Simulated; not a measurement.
**MgSn7Se8 (Mg on 12 % of the Sn sites, one arrangement): unfolded bands**

How much of the parent's band structure survives the second element in MgSn7Se8 (Mg on 12 % of the Sn sites, one arrangement)? Spin–orbit coupling is left out of the bands unless a step names it.

Main program and level: unnamed code; DFT, LDA, plane-wave PAW, default files, scalar-relativistic.

The structure was built from a prototype and need not be the compound's stable phase.

## Step 1: The structure

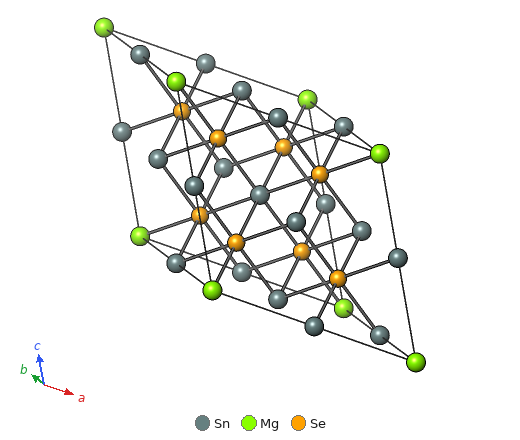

The cell as given, from a free direction (tin teal, magnesium green, selenium orange). Bonds to atoms that aren't drawn are left out. Some periodic images of atoms are drawn too.

Coordinates:

```cif
data_structure
_symmetry_space_group_name_H-M 'Fm-3m'
_symmetry_Int_Tables_number 225
_cell_length_a 11.8978
_cell_length_b 11.8978
_cell_length_c 11.8978
_cell_angle_alpha 90.000
_cell_angle_beta 90.000
_cell_angle_gamma 90.000
_cell_volume 1684.20
loop_
_atom_site_label
_atom_site_type_symbol
_atom_site_symmetry_multiplicity
_atom_site_Wyckoff_symbol
_atom_site_fract_x
_atom_site_fract_y
_atom_site_fract_z
_atom_site_occupancy
Sn1 Sn 24 d 0.00000 0.25000 0.25000 1
Sn2 Sn 4 b 0.50000 0.00000 0.00000 1
Mg1 Mg 4 a 0.00000 0.00000 0.00000 1
Se1 Se 24 e 0.25000 0.00000 0.00000 1
Se2 Se 8 c 0.75000 0.25000 0.25000 1
```

## Step 2: Relaxing the atoms

Atoms near a foreign or missing neighbour move off the ideal sites, so they are relaxed first.

File input.yaml:

```yaml
crystal:
  lattice:
    - [0.0, -5.948875, -5.948875]
    - [5.948875, 5.948875, 0.0]
    - [5.948875, 0.0, 5.948875]
  atoms:
    - { symbol: Sn, position: [0.5, 0.0, 0.0] }
    - { symbol: Sn, position: [0.5, 0.5, 0.0] }
    - { symbol: Sn, position: [0.5, 0.0, 0.5] }
    - { symbol: Sn, position: [0.5, 0.5, 0.5] }
    - { symbol: Mg, position: [0.0, 0.0, 0.0] }
    - { symbol: Sn, position: [0.0, 0.5, 0.0] }
    - { symbol: Sn, position: [0.0, 0.0, 0.5] }
    - { symbol: Sn, position: [0.0, 0.5, 0.5] }
    - { symbol: Se, position: [0.25, 0.25, 0.25] }
    - { symbol: Se, position: [0.25, 0.75, 0.25] }
    - { symbol: Se, position: [0.25, 0.25, 0.75] }
    - { symbol: Se, position: [0.25, 0.75, 0.75] }
    - { symbol: Se, position: [0.75, 0.25, 0.25] }
    - { symbol: Se, position: [0.75, 0.75, 0.25] }
    - { symbol: Se, position: [0.75, 0.25, 0.75] }
    - { symbol: Se, position: [0.75, 0.75, 0.75] }
kpoints:
  mp_grid: { grid: [4, 4, 4] }
scf:
  occupations: { method: fermi_dirac, width: 0.02 }
  n_extra_bands: 13
hamiltonian:
  xc: lda
  pseudopotentials: { kind: paw }
output:
  forces: true
relax:
  f_tol: 0.04
  max_steps: 40
```

On the command line:

```
> dft run input.yaml --threads 4 --pin off --max-ram 14336MiB --backend cpu --events-out ev --progress --plain --runs-dir out
```

Numbers of over 12 decimals in the logs are rounded to 6 here.

The program printed:

```text
scf.n_extra_bands = 13 over 118 filled bands (N_el = 236.0): the run solves 131 bands
Engine: dft, aarch64-unknown-linux-gnu
Pseudopotentials: kind: paw
Pseudopotential: Sn, paw, valence charge 14, recommended cutoff 420 eV (normal), Sn.paw
Pseudopotential: Mg, paw, valence charge 10, recommended cutoff 420 eV (normal), Mg.paw
Pseudopotential: Se, paw, valence charge 16, recommended cutoff 420 eV (normal), Se.paw
Functional definition: SPW92
  exchange = slater_x
  correlation = pw_c
Crystal: 16 atoms, lattice volume = 421.051 Å³
Basis set: ecut = 420 eV, 8291 PW (Γ)
Bands: 131, of which v1, the nominal top of the filled ones, is band 118 counted from 1 (117 counted from 0)
Symmetry: 48 space group operations
Space group: Fm-3m (ITA 225), of the structure as read, at distance tolerance 7.5e-5 Å
k-points: 8 of 64
Non-local potential: Sn, projectors of the file, l = 0: 2, l = 1: 2, l = 2: 2, l = 3: 2
Non-local potential: Mg, projectors of the file, l = 0: 3, l = 1: 2, l = 2: 1
Non-local potential: Se, projectors of the file, l = 0: 2, l = 1: 2, l = 2: 3, l = 3: 1
PAW form: soft (Blöchl's): semilocal exchange-correlation on the pseudo side does not see the compensation charge
PAW frozen core: Sn, regenerated for the run's functional, and the local potential with it (the file was generated under x = pbe(κ = 0.804, μ = 0.219515), c = pbe(β = 0.066725))
PAW frozen core: Mg, regenerated for the run's functional, and the local potential with it (the file was generated under x = pbe(κ = 0.804, μ = 0.219515), c = pbe(β = 0.066725))
PAW frozen core: Se, regenerated for the run's functional, and the local potential with it (the file was generated under x = pbe(κ = 0.804, μ = 0.219515), c = pbe(β = 0.066725))
PAW one-centre angular grid: Sn, 590 points (default); XC on 64 Gauss nodes
PAW one-centre angular grid: Mg, 110 points (default); XC on 64 Gauss nodes
PAW one-centre angular grid: Se, 590 points (default); XC on 64 Gauss nodes
Initial density: superposition of atomic densities (neutral atoms: chi_scale 0, normalization atom), corrected by the library's trained network
Initial wavefunctions: pseudopotential atomic-orbital guess
Functional: x = slater, c = lda
SCF iter   1: F=—  HF=-86132.334208 eV  |F-HF|=—  |Δ(HF+E_count)|=         —  Δρ=5.46e-3  dr2=8.68e-2  ethr=1.77e-3  ⟨swp⟩=6.0  Hψ=3810  notcnv=0
preconditioner: auto → Resta (q_TF=auto, 2.477 Å⁻¹)  ε∞=3.1  [insulator: Δε(μ)=0.281 eV  Ē_g=15.226 eV  σ=0.020 eV  W_gap=0.67  n_scr=112 (ndim 8)  ℏωp=22.0 eV  f_vac=0.012  D(μ)=1.04/eV (n_scr^D=0)  ε∞_Penn≈3.1]
SCF iter   2: F=—  HF=-86132.300997 eV  |F-HF|=—  |Δ(HF+E_count)|=   3.32e-2  Δρ=2.48e-3  dr2=1.69e-2  ethr=3.68e-5  ⟨swp⟩=2.5  Hψ=2276  notcnv=0  defer=44
SCF iter   3: F=—  HF=-86132.294862 eV  |F-HF|=—  |Δ(HF+E_count)|=   6.13e-3  Δρ=5.08e-4  dr2=1.18e-3  ethr=7.15e-6  ⟨swp⟩=2.0  Hψ=1680  notcnv=0  defer=44
SCF iter   4: F=—  HF=-86132.294445 eV  |F-HF|=—  |Δ(HF+E_count)|=   4.16e-4  Δρ=1.33e-4  dr2=8.02e-5  ethr=4.99e-7  ⟨swp⟩=2.0  Hψ=1941  notcnv=0  defer=44
iter 5 did not close the SCF: its close was put off for the readings that it lacked (scf_convergence_deferred on its scf_iter line)
SCF iter   5: F=-86132.294404 eV  HF=-86132.294405 eV  |F-HF|=1.28e-6  |Δ(HF+E_count)|=   4.01e-5  Δρ=3.73e-5  dr2=4.64e-6  ethr=3.40e-8  ⟨swp⟩=2.0  Hψ=1941  notcnv=0  defer=44
SCF iter   6: F=-86132.294404 eV  HF=-86132.294405 eV  |F-HF|=7.93e-7  |Δ(HF+E_count)|=   2.21e-7  Δρ=1.01e-5  dr2=7.95e-7  ethr=1.97e-9  ⟨swp⟩=2.0  Hψ=3228  notcnv=0
SCF 1 converged in 6 iterations: F = -86132.294404 eV  dr2 = 7.95e-7
  greatest PAW one-centre occupation: 1.000 electrons in one spin orbital (limit 2), on the Mg atom at site 4 (counted from 0), in its partial waves of l = 0
relax step   1: F+E_penalty+E_count = -86132.29440421 eV  Δ(F+E_penalty+E_count) = +0.000e0 eV  max|allowed force component| = 4.839e-1 eV/Å  Δτ_max = 0.0000 Å  (6 SCF iters, dr2 threshold 4.00e-5 eV, accepted)
Initial density: handed on by an earlier stage of this run
Initial wavefunctions: those handed on with the density
iter 1 solved again at ethr=6.26e-5 eV; its pass at ethr=3.10e-3 eV (dr2=1.48e-1 eV) is discarded
SCF iter   1: F=—  HF=-86132.454117 eV  |F-HF|=—  |Δ(HF+E_count)|=         —  Δρ=7.02e-3  dr2=1.50e-1  ethr=6.26e-5  ⟨swp⟩=1.2  Hψ=3532  notcnv=0  defer=34
preconditioner: auto → Resta (q_TF=auto, 2.477 Å⁻¹)  ε∞=3.1  [insulator: Δε(μ)=0.276 eV  Ē_g=15.169 eV  σ=0.020 eV  W_gap=0.67  n_scr=112 (ndim 8)  ℏωp=22.0 eV  f_vac=0.011  D(μ)=1.04/eV (n_scr^D=0)  ε∞_Penn≈3.1]
SCF iter   2: F=—  HF=-86132.399260 eV  |F-HF|=—  |Δ(HF+E_count)|=   5.49e-2  Δρ=3.00e-3  dr2=2.77e-2  ethr=6.26e-5  ⟨swp⟩=2.2  Hψ=1396  notcnv=0  defer=34
SCF iter   3: F=—  HF=-86132.389171 eV  |F-HF|=—  |Δ(HF+E_count)|=   1.01e-2  Δρ=3.04e-4  dr2=2.77e-4  ethr=1.18e-5  ⟨swp⟩=2.5  Hψ=1944  notcnv=0  defer=34
SCF iter   4: F=—  HF=-86132.389740 eV  |F-HF|=—  |Δ(HF+E_count)|=   5.68e-4  Δρ=9.55e-5  dr2=5.32e-5  ethr=1.17e-7  ⟨swp⟩=2.0  Hψ=1999  notcnv=0  defer=34
SCF iter   5: F=-86132.389716 eV  HF=-86132.389722 eV  |F-HF|=6.07e-6  |Δ(HF+E_count)|=   1.77e-5  Δρ=2.72e-5  dr2=5.27e-6  ethr=6.20e-9  ⟨swp⟩=4.8  Hψ=3925  notcnv=0
SCF 2 converged in 5 iterations: F = -86132.389716 eV  dr2 = 5.27e-6
relax step   2: F+E_penalty+E_count = -86132.38971591 eV  Δ(F+E_penalty+E_count) = -9.531e-2 eV  max|allowed force component| = 2.888e-1 eV/Å  Δτ_max = 0.1588 Å  (5 SCF iters, dr2 threshold 1.46e-5 eV, accepted)
SCF iter   1: F=—  HF=-86132.447167 eV  |F-HF|=—  |Δ(HF+E_count)|=         —  Δρ=2.42e-3  dr2=1.75e-2  ethr=7.06e-5  ⟨swp⟩=6.0  Hψ=2056  notcnv=0  defer=34
preconditioner: auto → Resta (q_TF=auto, 2.477 Å⁻¹)  ε∞=3.1  [insulator: Δε(μ)=0.249 eV  Ē_g=15.213 eV  σ=0.020 eV  W_gap=0.67  n_scr=112 (ndim 8)  ℏωp=22.0 eV  f_vac=0.010  D(μ)=1.04/eV (n_scr^D=0)  ε∞_Penn≈3.1]
SCF iter   2: F=—  HF=-86132.440805 eV  |F-HF|=—  |Δ(HF+E_count)|=   6.36e-3  Δρ=1.03e-3  dr2=3.21e-3  ethr=7.42e-6  ⟨swp⟩=2.0  Hψ=1498  notcnv=0  defer=34
SCF iter   3: F=—  HF=-86132.439815 eV  |F-HF|=—  |Δ(HF+E_count)|=   9.91e-4  Δρ=1.03e-4  dr2=3.83e-5  ethr=1.36e-6  ⟨swp⟩=2.0  Hψ=1940  notcnv=0  defer=34
SCF iter   4: F=—  HF=-86132.439866 eV  |F-HF|=—  |Δ(HF+E_count)|=   5.09e-5  Δρ=4.69e-5  dr2=1.38e-5  ethr=2.21e-9  ⟨swp⟩=5.0  Hψ=4148  notcnv=0
SCF iter   5: F=-86132.439859 eV  HF=-86132.439859 eV  |F-HF|=3.01e-7  |Δ(HF+E_count)|=   6.40e-6  Δρ=1.19e-5  dr2=5.55e-7  ethr=2.21e-9  ⟨swp⟩=4.1  Hψ=3892  notcnv=0
SCF 3 converged in 5 iterations: F = -86132.439859 eV  dr2 = 5.55e-7
relax step   3: F+E_penalty+E_count = -86132.43985888 eV  Δ(F+E_penalty+E_count) = -5.014e-2 eV  max|allowed force component| = 2.759e-2 eV/Å  Δτ_max = 0.0529 Å  (5 SCF iters, dr2 threshold 5.21e-6 eV, accepted)
iter 1 solved again at ethr=2.35e-10 eV; its pass at ethr=3.10e-3 eV (dr2=5.55e-7 eV) is discarded
SCF iter   1: F=—  HF=-86132.439859 eV  |F-HF|=—  |Δ(HF+E_count)|=         —  Δρ=1.19e-5  dr2=5.54e-7  ethr=2.35e-10  ⟨swp⟩=1.0  Hψ=2665  notcnv=0  defer=34
preconditioner: auto → Resta (q_TF=auto, 2.477 Å⁻¹)  ε∞=3.1  [insulator: Δε(μ)=0.258 eV  Ē_g=15.211 eV  σ=0.020 eV  W_gap=0.67  n_scr=112 (ndim 8)  ℏωp=22.0 eV  f_vac=0.011  D(μ)=1.04/eV (n_scr^D=0)  ε∞_Penn≈3.1]
SCF iter   2: F=—  HF=-86132.439859 eV  |F-HF|=—  |Δ(HF+E_count)|=   1.32e-7  Δρ=6.47e-6  dr2=1.79e-7  ethr=2.35e-10  ⟨swp⟩=2.2  Hψ=1380  notcnv=0  defer=34
SCF iter   3: F=-86132.439859 eV  HF=-86132.439859 eV  |F-HF|=1.89e-8  |Δ(HF+E_count)|=   3.42e-8  Δρ=1.98e-6  dr2=2.72e-8  ethr=4.24e-11  ⟨swp⟩=4.0  Hψ=3429  notcnv=0
SCF 4 converged in 3 iterations: F = -86132.439859 eV  dr2 = 2.72e-8
relax step   4: F+E_penalty+E_count = -86132.43985900 eV  Δ(F+E_penalty+E_count) = -1.160e-7 eV  max|allowed force component| = 2.768e-2 eV/Å  Δτ_max = 0.0000 Å  (3 SCF iters, accepted)
SCF converged after 3 iterations
Free energy (F): -86132.439859 eV
Harris-Foulkes:  -86132.439859 eV  (|F-HF|=1.89e-8)
Internal energy: -86132.438665 eV  (E = F + TS)
E sigma→0 (E₀):  -86132.439262 eV
Entropy (-TS):   -0.001194 eV (-0.075 meV/atom)
Fermi energy:    8.952853 eV
--- Per-component energies (eV) ---
  E_band       = -4104.159853
  E_kinetic    = 2330.959982
  E_local      = -27189.739881  (includes V_loc(G=0)·N_el)
  E_nonlocal   = -4816.708790
  E_hartree    = 13929.315408
  E_xc         = -3517.159346
  E_vxc        = -1521.384692  (∫ρ·V_xc dr)
  E_paw        = -42825.593707  (= ΣΔE_a)
  E_vpaw       = -765.919333  (= ΣTr[D̂ρ^β])
  E_aug_tail   = -0.005149  (compensation charges beyond the density's cutoff)
  E_ewald      = -24064.370847
  E_core_change = 20.863665  (= ΣΔE_core)
  E_smearing   = -0.001194  (= −TS)
  E_closure    = 0.000000  (closes the sum)
  Σ components = -86132.439859   (vs F -86132.439859, Δ=0.00e0)
--- Forces (eV/Å), atoms counted from 1 ---
  atom   1  Sn     0.00000000     0.00000000     0.00000000
  atom   2  Sn    -0.00000000    -0.00000000    -0.00000000
  atom   3  Sn    -0.00000000    -0.00000000    -0.00000000
  atom   4  Sn     0.00000000     0.00000000     0.00000000
  atom   5  Mg    -0.00000000     0.00000000     0.00000000
  atom   6  Sn     0.00000000     0.00000000    -0.00000000
  atom   7  Sn     0.00000000     0.00000000     0.00000000
  atom   8  Sn     0.00000000     0.00000000     0.00000000
  atom   9  Se     0.02767542    -0.00000000     0.00000000
  atom  10  Se    -0.00000000    -0.02767542     0.00000000
  atom  11  Se     0.00000000     0.00000000    -0.02767542
  atom  12  Se    -0.00000000     0.00000000    -0.00000000
  atom  13  Se     0.00000000    -0.00000000    -0.00000000
  atom  14  Se     0.00000000     0.00000000     0.02767542
  atom  15  Se     0.00000000     0.02767542     0.00000000
  atom  16  Se    -0.02767542     0.00000000    -0.00000000
  max |Σ_I F_I| component: 1.85e-17 eV/Å
--- Relaxed structure (4 steps of the walk, 4 accepted, 0 SCFs on fresh bases) ---
  F+E_penalty+E_count = -86132.43985900 eV   max|allowed force component| = 2.768e-2 eV/Å
  atoms:
    - { symbol: Sn, position: [0.5, 0.0, 0.0] }
    - { symbol: Sn, position: [0.5, 0.5, 0.0] }
    - { symbol: Sn, position: [0.5, -1.822533121784378e-19, 0.5] }
    - { symbol: Sn, position: [0.5, 0.5, 0.5] }
    - { symbol: Mg, position: [-5.467599365353161e-19, -2.55154637049816e-19, -1.822533121784395e-19] }
    - { symbol: Sn, position: [-1.8225331217843793e-19, 0.5, 1.8225331217843793e-19] }
    - { symbol: Sn, position: [0.0, 0.0, 0.5] }
    - { symbol: Sn, position: [0.0, 0.5, 0.5] }
    - { symbol: Se, position: [0.241104, 0.241104, 0.241104] }
    - { symbol: Se, position: [0.241104, 0.758896, 0.241104] }
    - { symbol: Se, position: [0.241104, 0.241104, 0.758896] }
    - { symbol: Se, position: [0.25, 0.750000, 0.750000] }
    - { symbol: Se, position: [0.750000, 0.25, 0.25] }
    - { symbol: Se, position: [0.758896, 0.758896, 0.241104] }
    - { symbol: Se, position: [0.758896, 0.241104, 0.758896] }
    - { symbol: Se, position: [0.758896, 0.758896, 0.758896] }
```

Wall time 17 s (4 threads of Arm Neoverse V2, shared host); peak memory 1.5 GiB.

Step by step:

| step | energy less that of the first step (eV) | largest force component (eV/Å) |
| --- | --- | --- |
| 1 | 0.0000 | 0.4839 |
| 2 | -0.0953 | 0.2888 |
| 3 | -0.1455 | 0.0276 |
| 4 | -0.1455 | 0.0277 |

The run keeps the 48 symmetry operations that it works with, so distortions that break them were not tested.

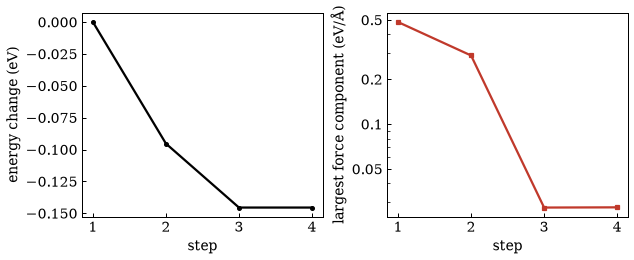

Energy and largest force along the relaxation.

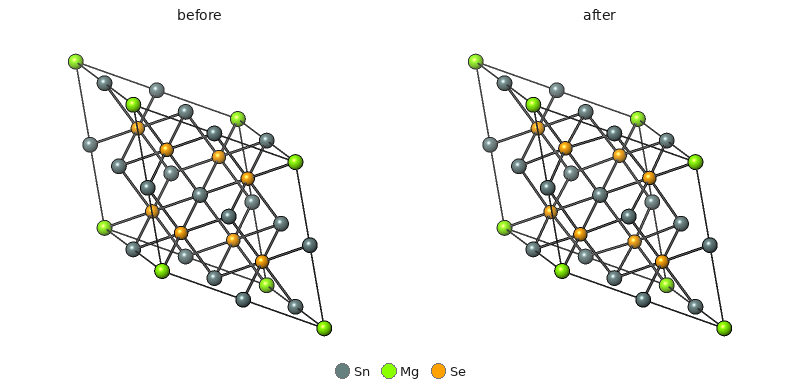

Before and after, at one scale. Bonds to atoms that aren't drawn are left out.

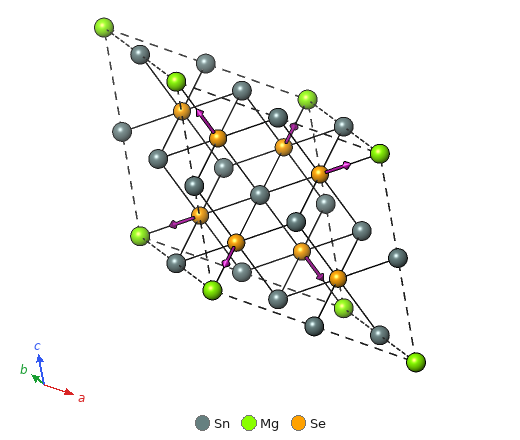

Displacements in the relaxation, exaggerated; the longest in the cell stands for 0.11 Å. Bonds to atoms that aren't drawn are left out. Some periodic images of atoms are drawn too.

The atoms that moved most (Å):

| atom | dx | dy | dz | length |
| --- | --- | --- | --- | --- |
| Se9 | -0.106 | 0.000 | 0.000 | 0.106 |
| Se14 | 0.000 | 0.000 | -0.106 | 0.106 |
| Se15 | 0.000 | -0.106 | 0.000 | 0.106 |
| Se10 | 0.000 | 0.106 | 0.000 | 0.106 |
| Se11 | 0.000 | 0.000 | 0.106 | 0.106 |
| Se16 | 0.106 | 0.000 | 0.000 | 0.106 |

This step gave:

```yaml
free_energy: -86132.4399 eV
energy_at_zero_smearing: -86132.4393 eV
smearing_term_ts: 0.001194 eV
fermi_energy: 8.953 eV
symmetry_operations: 48
```

The relaxation ends 9.1 meV an atom lower, with a largest force component of 0.028 eV/Å.

[end of part 1 of 2]

[Logs are printed without paths, hosts, clocks, repeated set-up lines and the standing remarks that a program may print on its own settings, such as how far it seeks lower states.]

[Hosts, paths, dates, database ids (printed as entryN), source tags and the programs' standing remarks are cut or masked in the printed files.]

[Maps of the electrostatic potential energy from the program leave out the sawtooth potential of an applied field or a dipole correction, so their vacuum need not be flat; work functions include it.]
